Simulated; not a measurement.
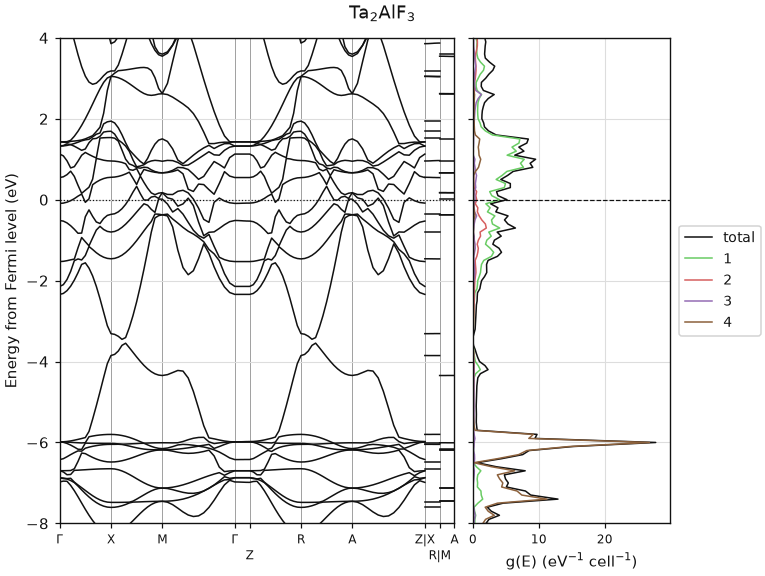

Band structure and density of states. Energies are counted from the Fermi level. The partial curves are projected on Löwdin-orthogonalised atomic shells.

Structure: Ta$_{2}$AlF$_{3}$, space group P4/mmm (No. 123), 6 atoms in the cell; a = 3.54 Å, b = 3.54 Å, c = 12.28 Å, α = 90.00°, β = 90.00°, γ = 90.00°.

Method: DFT PBE, scalar-relativistic, plane waves, PAW, no spin polarisation, 10×10×4 k mesh, Gaussian smearing of 0.1 eV.

Question: Assign each number in the legend. The candidates: Al 3p, F 2p, Ta 5d, Ta 6s.

Answer: 1 is Ta 5d; 2 is Al 3p; 3 is Ta 6s; 4 is F 2p.

Question: Does this material conduct, going by its bands?

Answer: A metal: bands cross the Fermi level along this path.

The structure is an invented one, so it need not be a known or stable phase. Spin-orbit coupling is left out, which matters for Ta.

The PBE single point behind this (6 atoms in its input) took 2.1 min of wall time on one thread of Intel Xeon at 2.7 GHz, with a peak memory of 0.74 GiB. The host was shared, and the program was a development build.
